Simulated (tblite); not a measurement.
**C$_{5}$H$_{15}$BN$_{2}$Si: geometry relaxation (part 3 of 4)**

The same run, continued: C$_{5}$H$_{15}$BN$_{2}$Si, SMILES N[SiH2]NBC1CCCC1; GFN2-xTB geometry optimisation, gas phase (tblite 0.8.0). It belongs to a series of runs on one base structure; here: H on B replaced by cPent.

Geometry of the input (Å):
```
N  4.5839  0.0223  0.0852
Si 3.0855  -0.7084  -0.5976
N  1.7595  0.4331  -0.4357
B  0.6695  0.0069  0.5152
C  -0.7054  -0.4331  -0.1506
C  -1.7465  -0.4699  0.9564
C  -2.9812  -0.5713  0.0733
C  -2.7814  0.6837  -0.7613
C  -1.2781  0.6812  -1.0150
H  5.2522  0.1703  -0.7000
H  4.3934  0.8854  0.6257
H  2.8739  -1.9747  0.1270
H  3.3004  -0.9474  -2.0218
H  2.0412  1.4154  -0.2753
H  0.5475  0.6611  1.5156
H  -0.6403  -1.3827  -0.6858
H  -1.6099  -1.3277  1.6272
H  -1.6713  0.5066  1.4632
H  -2.8306  -1.4224  -0.5908
H  -3.9107  -0.5762  0.6492
H  -3.3573  0.5749  -1.6984
H  -3.0798  1.5947  -0.1883
H  -1.0416  0.5671  -2.0732
H  -0.8845  1.6310  -0.6034
```

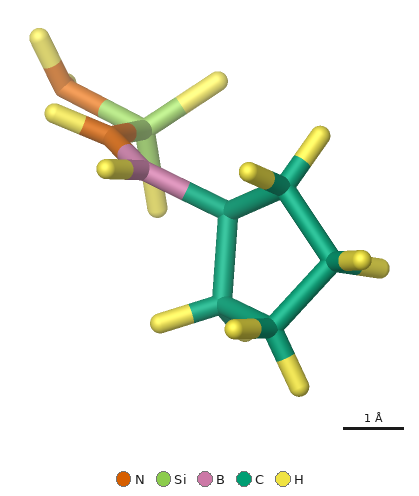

The geometry at step 69 of the log (stick view, seen at a tilt).

Trajectory as extended XYZ, continued
```
24
Properties=species:S:1:pos:R:3:forces:R:3 step=53 energy=-741.34114
N     4.4474    0.0046   -0.3866   -0.0070   0.0240  -0.0010
Si    2.8247   -0.5569   -0.5363   -0.0360   0.0030   0.0110
N     1.9363    0.5885    0.4309   -0.0100   0.0310  -0.0200
B     0.5687    0.7785    0.6115   -0.0560   0.0250   0.0390
C    -0.5192   -0.1448   -0.0964   -0.0140   0.0820  -0.0320
C    -1.6180   -0.6053    0.8826    0.0430   0.0060   0.0070
C    -2.9006   -0.6646    0.0618   -0.0080   0.0020  -0.0030
C    -2.7785    0.5455   -0.8556    0.0070   0.0390  -0.0300
C    -1.2880    0.6202   -1.2136    0.0000  -0.0070  -0.0030
H     5.1630   -0.4794   -0.9000    0.0360  -0.0020   0.0020
H     4.8045    0.2951    0.5097   -0.0010  -0.0540   0.0020
H     2.5537   -1.9083   -0.0135    0.0150   0.0330  -0.0360
H     2.5129   -0.4249   -1.9594   -0.0190  -0.0480  -0.0040
H     2.5341    1.2587    0.8934   -0.0050  -0.0100  -0.0110
H     0.2155    1.6578    1.3175    0.0090  -0.0430  -0.0800
H    -0.0639   -1.0294   -0.5557   -0.0130   0.0470   0.0770
H    -1.3739   -1.5598    1.3458    0.0180  -0.0350   0.0140
H    -1.7345    0.1333    1.6774   -0.0130   0.0020   0.0090
H    -2.9412   -1.5834   -0.5244    0.0440  -0.0230  -0.0280
H    -3.7904   -0.6173    0.6873   -0.0580  -0.0340   0.0150
H    -3.4098    0.4595   -1.7388   -0.0040  -0.0090  -0.0600
H    -3.0835    1.4452   -0.3206    0.0340   0.0190   0.0630
H    -1.1089    0.1478   -2.1812    0.0220   0.0050   0.0390
H    -0.9621    1.6592   -1.2948    0.0120  -0.0520   0.0310
24
Properties=species:S:1:pos:R:3:forces:R:3 step=56 energy=-741.34507
N     4.4414    0.0028   -0.3934    0.0100  -0.0220  -0.0060
Si    2.8132   -0.5510   -0.5350    0.0180   0.0120  -0.0080
N     1.9329    0.5975    0.4367   -0.0130   0.0110  -0.0070
B     0.5662    0.7972    0.6184   -0.0090  -0.0200  -0.0250
C    -0.5157   -0.1251   -0.0952   -0.0450  -0.0490   0.0550
C    -1.6101   -0.6006    0.8823   -0.0790  -0.0240   0.0160
C    -2.8936   -0.6690    0.0582   -0.0190   0.0140  -0.0180
C    -2.7786    0.5460   -0.8573   -0.0050  -0.0100   0.0030
C    -1.2894    0.6185   -1.2188   -0.0070   0.0070   0.0120
H     5.1537   -0.4861   -0.9108   -0.0350   0.0330   0.0330
H     4.8010    0.2704    0.5094    0.0080  -0.0410  -0.0030
H     2.5427   -1.9032   -0.0189    0.0050   0.0060  -0.0050
H     2.5042   -0.4296   -1.9583   -0.0340  -0.0190  -0.0190
H     2.5396    1.2502    0.9115   -0.0060   0.0260  -0.0080
H     0.2092    1.6690    1.3249    0.0190   0.0290  -0.0240
H    -0.0512   -1.0107   -0.5395    0.0210   0.0230   0.0060
H    -1.3627   -1.5577    1.3416    0.0330   0.0060  -0.0150
H    -1.7373    0.1293    1.6838   -0.0060   0.0140  -0.0070
H    -2.9238   -1.5863   -0.5345    0.0390   0.0260   0.0260
H    -3.7880   -0.6300    0.6821    0.0190  -0.0470  -0.0310
H    -3.4095    0.4603   -1.7433    0.0110   0.0180   0.0260
H    -3.0809    1.4421   -0.3113    0.0400  -0.0190  -0.0100
H    -1.1099    0.1313   -2.1778    0.0120   0.0000   0.0030
H    -0.9650    1.6544   -1.3139    0.0250   0.0260   0.0070
24
Properties=species:S:1:pos:R:3:forces:R:3 step=59 energy=-741.34759
N     4.4370    0.0000   -0.3952   -0.0170   0.0170   0.0240
Si    2.8069   -0.5460   -0.5344   -0.0210  -0.0020  -0.0350
N     1.9275    0.6047    0.4367    0.0060  -0.0210  -0.0050
B     0.5604    0.8043    0.6196    0.0330   0.0120  -0.0100
C    -0.5197   -0.1196   -0.0899    0.0310  -0.0080   0.0050
C    -1.6125   -0.5994    0.8852    0.0150   0.0140   0.0030
C    -2.8902   -0.6700    0.0546    0.0090  -0.0330   0.0130
C    -2.7778    0.5464   -0.8579    0.0160  -0.0090   0.0230
C    -1.2897    0.6182   -1.2200    0.0270   0.0000   0.0180
H     5.1449   -0.4884   -0.9159    0.0080  -0.0060  -0.0220
H     4.8004    0.2504    0.5104    0.0120  -0.0180   0.0290
H     2.5393   -1.9001   -0.0239   -0.0050  -0.0050   0.0170
H     2.4938   -0.4354   -1.9585   -0.0270   0.0030  -0.0050
H     2.5364    1.2501    0.9193   -0.0170   0.0320  -0.0250
H     0.2052    1.6775    1.3227    0.0100   0.0530   0.0040
H    -0.0429   -0.9998   -0.5286    0.0010  -0.0340  -0.0280
H    -1.3508   -1.5547    1.3406   -0.0300   0.0050  -0.0050
H    -1.7371    0.1307    1.6869   -0.0420  -0.0010   0.0010
H    -2.9044   -1.5843   -0.5398    0.0150  -0.0300  -0.0180
H    -3.7857   -0.6469    0.6749   -0.0340  -0.0140  -0.0200
H    -3.4091    0.4650   -1.7433   -0.0070   0.0160   0.0240
H    -3.0742    1.4394   -0.3062    0.0090   0.0210  -0.0040
H    -1.1077    0.1246   -2.1753    0.0020  -0.0010   0.0030
H    -0.9617    1.6531   -1.3212    0.0040   0.0100   0.0120
24
Properties=species:S:1:pos:R:3:forces:R:3 step=62 energy=-741.35025
N     4.4323   -0.0049   -0.3903    0.0040   0.0220   0.0010
Si    2.7999   -0.5428   -0.5407    0.0140  -0.0380   0.0450
N     1.9251    0.6099    0.4309    0.0210   0.0100   0.0100
B     0.5601    0.8132    0.6155   -0.0270   0.0170   0.0710
C    -0.5192   -0.1181   -0.0834    0.0400   0.0330  -0.0460
C    -1.6149   -0.5974    0.8888    0.0520   0.0020  -0.0160
C    -2.8867   -0.6776    0.0517    0.0140   0.0070  -0.0270
C    -2.7736    0.5448   -0.8538    0.0140   0.0290  -0.0080
C    -1.2853    0.6185   -1.2170   -0.0040  -0.0120  -0.0120
H     5.1391   -0.4834   -0.9218   -0.0020  -0.0110  -0.0310
H     4.8022    0.2290    0.5175   -0.0290  -0.0190   0.0120
H     2.5340   -1.8961   -0.0228   -0.0080   0.0090   0.0030
H     2.4754   -0.4412   -1.9618   -0.0030   0.0200  -0.0190
H     2.5300    1.2564    0.9167    0.0250   0.0230  -0.0450
H     0.2090    1.6904    1.3196    0.0130   0.0130  -0.0350
H    -0.0382   -0.9969   -0.5234   -0.0290  -0.0170   0.0120
H    -1.3456   -1.5499    1.3424   -0.0420  -0.0280   0.0410
H    -1.7486    0.1327    1.6887   -0.0230   0.0020   0.0000
H    -2.8853   -1.5899   -0.5463    0.0020  -0.0170  -0.0280
H    -3.7898   -0.6656    0.6620   -0.0070  -0.0050  -0.0160
H    -3.4080    0.4763   -1.7380    0.0000  -0.0170   0.0090
H    -3.0646    1.4376   -0.2991   -0.0020   0.0050   0.0320
H    -1.1021    0.1203   -2.1707   -0.0070   0.0120   0.0160
H    -0.9570    1.6544   -1.3238   -0.0170  -0.0400   0.0300
24
Properties=species:S:1:pos:R:3:forces:R:3 step=66 energy=-741.35367
N     4.4289    0.0002   -0.3877   -0.0120  -0.0170  -0.0020
Si    2.7985   -0.5462   -0.5444   -0.0270   0.0380  -0.0170
N     1.9237    0.6143    0.4202    0.0160   0.0080   0.0300
B     0.5604    0.8159    0.6238    0.0400  -0.0070  -0.0630
C    -0.5169   -0.1158   -0.0770   -0.0420  -0.0430   0.0580
C    -1.6162   -0.5964    0.8921   -0.0560  -0.0250   0.0130
C    -2.8824   -0.6830    0.0440    0.0060  -0.0130   0.0020
C    -2.7694    0.5485   -0.8489   -0.0130  -0.0230   0.0020
C    -1.2823    0.6181   -1.2114    0.0120   0.0120   0.0160
H     5.1340   -0.4729   -0.9281   -0.0040   0.0170   0.0110
H     4.7915    0.2057    0.5312   -0.0090  -0.0270  -0.0400
H     2.5321   -1.8946   -0.0201   -0.0120  -0.0200   0.0130
H     2.4720   -0.4542   -1.9706    0.0280   0.0200   0.0650
H     2.5307    1.2719    0.8879    0.0390   0.0170  -0.0370
H     0.2191    1.7053    1.3142   -0.0190   0.0100   0.0030
H    -0.0416   -0.9985   -0.5150    0.0080   0.0010   0.0160
H    -1.3548   -1.5499    1.3516   -0.0120   0.0220   0.0180
H    -1.7662    0.1348    1.6897    0.0240  -0.0150  -0.0290
H    -2.8649   -1.5932   -0.5596   -0.0010   0.0380  -0.0240
H    -3.7951   -0.6859    0.6423    0.0430   0.0030  -0.0120
H    -3.4064    0.4847   -1.7308   -0.0030   0.0130  -0.0140
H    -3.0549    1.4390   -0.2857   -0.0120  -0.0360   0.0170
H    -1.0978    0.1200   -2.1633   -0.0050   0.0020  -0.0190
H    -0.9536    1.6521   -1.3132    0.0100   0.0260  -0.0080
24
Properties=species:S:1:pos:R:3:forces:R:3 step=69 energy=-741.35711
N     4.4193   -0.0058   -0.3847   -0.0150  -0.0020  -0.0160
Si    2.7875   -0.5450   -0.5442   -0.0210  -0.0140   0.0080
N     1.9250    0.6271    0.4155   -0.0050  -0.0070   0.0120
B     0.5622    0.8255    0.6261    0.0150   0.0080  -0.0420
C    -0.5170   -0.1159   -0.0635    0.0140   0.0050  -0.0140
C    -1.6213   -0.5986    0.8966   -0.0020   0.0150   0.0120
C    -2.8722   -0.6933    0.0314   -0.0280  -0.0300   0.0060
C    -2.7639    0.5490   -0.8440    0.0080  -0.0090   0.0010
C    -1.2769    0.6177   -1.2056    0.0180   0.0130   0.0140
H     5.1219   -0.4612   -0.9423    0.0090   0.0000   0.0080
H     4.7814    0.1650    0.5408    0.0220  -0.0140  -0.0230
H     2.5202   -1.8923   -0.0141   -0.0190   0.0030   0.0050
H     2.4572   -0.4561   -1.9672    0.0280   0.0200   0.0210
H     2.5415    1.2940    0.8577   -0.0030   0.0180  -0.0160
H     0.2230    1.7264    1.3042   -0.0230  -0.0160  -0.0030
H    -0.0418   -0.9981   -0.5007    0.0340  -0.0170   0.0140
H    -1.3613   -1.5438    1.3725    0.0010  -0.0160  -0.0210
H    -1.7823    0.1372    1.6852   -0.0050   0.0430   0.0200
H    -2.8345   -1.5939   -0.5822    0.0120  -0.0200  -0.0600
H    -3.7912   -0.7177    0.6141   -0.0430   0.0120   0.0500
H    -3.4056    0.5009   -1.7238    0.0130   0.0120  -0.0090
H    -3.0440    1.4289   -0.2620   -0.0160  -0.0180  -0.0040
H    -1.0925    0.1183   -2.1584   -0.0020   0.0050   0.0310
H    -0.9466    1.6514   -1.3104    0.0080   0.0110   0.0050
24
Properties=species:S:1:pos:R:3:forces:R:3 step=72 energy=-741.35855
N     4.4149   -0.0098   -0.3853    0.0180   0.0010  -0.0070
Si    2.7815   -0.5451   -0.5410    0.0240  -0.0200   0.0170
N     1.9258    0.6307    0.4186   -0.0060   0.0040  -0.0140
B     0.5627    0.8307    0.6214   -0.0220   0.0010   0.0300
C    -0.5151   -0.1174   -0.0607    0.0100   0.0030  -0.0040
C    -1.6224   -0.5984    0.8986    0.0090   0.0050  -0.0090
C    -2.8706   -0.6992    0.0280   -0.0010   0.0080  -0.0020
C    -2.7615    0.5476   -0.8418   -0.0040   0.0020   0.0060
C    -1.2738    0.6183   -1.2020   -0.0120  -0.0050   0.0050
H     5.1172   -0.4602   -0.9472   -0.0060  -0.0100  -0.0150
H     4.7828    0.1495    0.5397    0.0100  -0.0010  -0.0020
H     2.5144   -1.8921   -0.0119   -0.0260  -0.0010   0.0090
H     2.4523   -0.4502   -1.9617    0.0150   0.0130  -0.0180
H     2.5433    1.3046    0.8486   -0.0090   0.0100  -0.0030
H     0.2182    1.7328    1.2959   -0.0120  -0.0090  -0.0150
H    -0.0383   -1.0013   -0.4945    0.0130   0.0060   0.0070
H    -1.3632   -1.5428    1.3771    0.0040   0.0040  -0.0130
H    -1.7858    0.1422    1.6834   -0.0120   0.0060   0.0000
H    -2.8224   -1.5941   -0.5956   -0.0130  -0.0010   0.0130
H    -3.7919   -0.7267    0.6100    0.0020  -0.0160  -0.0040
H    -3.4033    0.5065   -1.7223    0.0230   0.0030  -0.0030
H    -3.0422    1.4231   -0.2543   -0.0150   0.0030   0.0000
H    -1.0913    0.1189   -2.1544    0.0120  -0.0020   0.0090
H    -0.9432    1.6522   -1.3073    0.0010  -0.0020   0.0130
24
Properties=species:S:1:pos:R:3:forces:R:3 step=75 energy=-741.35913
N     4.4166   -0.0099   -0.3862    0.0020  -0.0060   0.0040
Si    2.7836   -0.5473   -0.5381   -0.0110   0.0210  -0.0190
N     1.9248    0.6314    0.4171    0.0080   0.0020  -0.0010
B     0.5613    0.8282    0.6227    0.0130  -0.0010  -0.0130
C    -0.5143   -0.1198   -0.0604   -0.0150  -0.0050   0.0180
C    -1.6227   -0.5978    0.8986   -0.0120  -0.0100   0.0010
C    -2.8712   -0.6994    0.0277    0.0070   0.0020   0.0040
C    -2.7615    0.5481   -0.8403    0.0000   0.0040  -0.0010
C    -1.2734    0.6184   -1.1992    0.0100   0.0050   0.0050
H     5.1163   -0.4624   -0.9497    0.0020  -0.0060  -0.0050
H     4.7846    0.1484    0.5390    0.0220  -0.0030  -0.0080
H     2.5122   -1.8937   -0.0103   -0.0200   0.0010   0.0100
H     2.4573   -0.4467   -1.9610    0.0170  -0.0020   0.0100
H     2.5413    1.3101    0.8419   -0.0170  -0.0030  -0.0060
H     0.2122    1.7324    1.2897   -0.0050   0.0100   0.0110
H    -0.0372   -1.0041   -0.4930    0.0010   0.0090  -0.0010
H    -1.3650   -1.5427    1.3768    0.0040   0.0060   0.0030
H    -1.7863    0.1451    1.6826   -0.0060  -0.0220  -0.0200
H    -2.8223   -1.5932   -0.5981   -0.0090   0.0030   0.0250
H    -3.7926   -0.7296    0.6102    0.0110  -0.0090  -0.0130
H    -3.3994    0.5076   -1.7231    0.0030   0.0000  -0.0110
H    -3.0450    1.4229   -0.2532   -0.0060   0.0050   0.0000
H    -1.0895    0.1215   -2.1524    0.0050  -0.0010   0.0010
H    -0.9415    1.6523   -1.3005   -0.0030   0.0010   0.0060
24
Properties=species:S:1:pos:R:3:forces:R:3 step=78 energy=-741.35960
N     4.4159   -0.0132   -0.3863    0.0050  -0.0110   0.0080
Si    2.7816   -0.5475   -0.5384   -0.0050   0.0110   0.0080
N     1.9249    0.6349    0.4139   -0.0120   0.0030   0.0030
B     0.5617    0.8310    0.6235   -0.0030   0.0040  -0.0010
C    -0.5142   -0.1187   -0.0562    0.0020   0.0030  -0.0030
C    -1.6243   -0.5982    0.8989    0.0040  -0.0070   0.0030
C    -2.8700   -0.7021    0.0254   -0.0020  -0.0030  -0.0070
C    -2.7605    0.5482   -0.8389    0.0070  -0.0010  -0.0110
C    -1.2718    0.6190   -1.1962    0.0050   0.0030   0.0010
H     5.1141   -0.4614   -0.9552   -0.0020  -0.0090  -0.0070
H     4.7882    0.1386    0.5385    0.0110  -0.0030  -0.0100
H     2.5011   -1.8917   -0.0058   -0.0060   0.0220  -0.0050
H     2.4594   -0.4451   -1.9612    0.0120  -0.0070  -0.0050
H     2.5411    1.3157    0.8348   -0.0030   0.0060  -0.0010
H     0.2105    1.7357    1.2892    0.0100   0.0080   0.0100
H    -0.0335   -1.0010   -0.4889   -0.0110  -0.0020  -0.0010
H    -1.3642   -1.5407    1.3789   -0.0010  -0.0150   0.0130
H    -1.7933    0.1451    1.6801    0.0000  -0.0040   0.0070
H    -2.8187   -1.5954   -0.5996    0.0060  -0.0090  -0.0090
H    -3.7924   -0.7392    0.6046   -0.0050   0.0140   0.0070
H    -3.3951    0.5122   -1.7242   -0.0080  -0.0080  -0.0020
H    -3.0460    1.4207   -0.2484    0.0050  -0.0030  -0.0110
H    -1.0861    0.1201   -2.1484   -0.0040   0.0070   0.0040
H    -0.9400    1.6527   -1.2990   -0.0030   0.0020   0.0080
24
Properties=species:S:1:pos:R:3:forces:R:3 step=81 energy=-741.36004
N     4.4172   -0.0168   -0.3869    0.0100  -0.0170  -0.0060
Si    2.7803   -0.5448   -0.5378    0.0180  -0.0040   0.0040
N     1.9238    0.6373    0.4143   -0.0020   0.0170  -0.0090
B     0.5610    0.8347    0.6237   -0.0190   0.0010   0.0320
C    -0.5143   -0.1179   -0.0534    0.0030  -0.0010   0.0010
C    -1.6254   -0.6010    0.8993    0.0030   0.0050  -0.0010
C    -2.8701   -0.7040    0.0234    0.0010  -0.0080   0.0050
C    -2.7595    0.5477   -0.8402   -0.0120  -0.0200   0.0080
C    -1.2703    0.6200   -1.1939   -0.0190  -0.0060   0.0000
H     5.1136   -0.4644   -0.9592   -0.0220  -0.0060  -0.0050
H     4.7951    0.1331    0.5355    0.0010   0.0000   0.0080
H     2.4917   -1.8863   -0.0037    0.0000   0.0150  -0.0050
H     2.4657   -0.4450   -1.9624    0.0030  -0.0030  -0.0050
H     2.5401    1.3200    0.8312    0.0040   0.0130   0.0060
H     0.2111    1.7405    1.2906    0.0110  -0.0100  -0.0090
H    -0.0326   -0.9993   -0.4864   -0.0050  -0.0030  -0.0020
H    -1.3647   -1.5435    1.3809   -0.0090   0.0080  -0.0100
H    -1.7979    0.1420    1.6798    0.0060   0.0010   0.0190
H    -2.8187   -1.5983   -0.6004    0.0030   0.0040  -0.0120
H    -3.7927   -0.7402    0.6032    0.0020   0.0120  -0.0060
H    -3.3931    0.5120   -1.7267    0.0020  -0.0090   0.0060
H    -3.0473    1.4192   -0.2492    0.0050  -0.0050  -0.0110
H    -1.0844    0.1207   -2.1452    0.0090   0.0090  -0.0110
H    -0.9403    1.6541   -1.2955    0.0060   0.0060   0.0040
```

Cost: the GFN2-xTB geometry optimisation behind this (24 atoms in its input) took 1.1 s on one thread of Arm Neoverse V1, with a peak memory of 0.18 GiB. The host was shared with other jobs.
